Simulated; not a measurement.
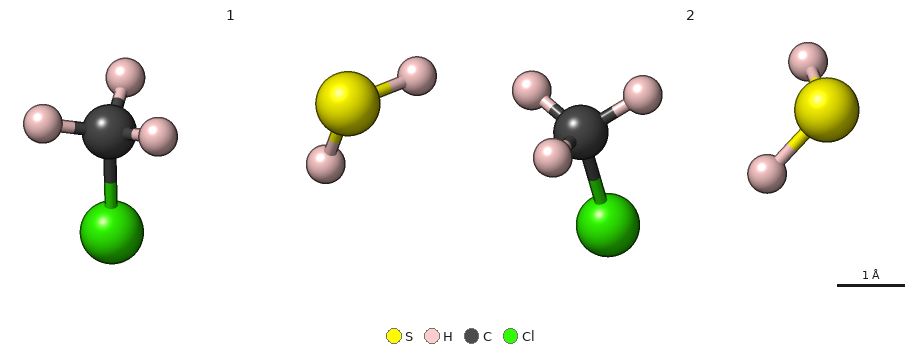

Two geometries of CH$_{5}$ClS (coarse preliminary run), drawn at one scale. One is the start of a relaxation, the other its converged end. A ball-and-stick model, seen at a tilt.

Method: RKS PBE-D4/def2-SVP. (force threshold 0.03 eV/Å; at most 250 steps)

Question: Which geometry has the lower energy?

Answer: Structure 2 is the relaxed one. The energy falls by 3.95 kcal/mol in 17 accepted moves (19 points after the start). Largest force component: 1 eV/Å at the start, 0.008 eV/Å at the end. The line search rejected the trial steps at points 6, 11 of the run. The forces were under the threshold at step 10, but the run went on from there. The atom that moves furthest after the best rigid fit is an H atom (1.29 Å). By element the largest moves are H 1.29 Å, Cl 0.56 Å, S 0.33 Å, C 0.19 Å. Some distances before and after: H–S 1.327 → 1.368 Å, C–H 1.085 → 1.105 Å, C–Cl 1.780 → 1.798 Å.

Limits of the set-up: the start holds two separate molecules, 3.1 Å apart at their closest, whose relative position is a soft coordinate.

Cost: the run behind this (8 atoms in its input) took 4.5 s of wall time on 4 threads of AMD EPYC 9R45. Launch command: `dft run in.yaml --threads 4 --pin off --events-out ev --progress --plain --max-ram 9574MiB`. The host was shared with other jobs. The program was a development build.
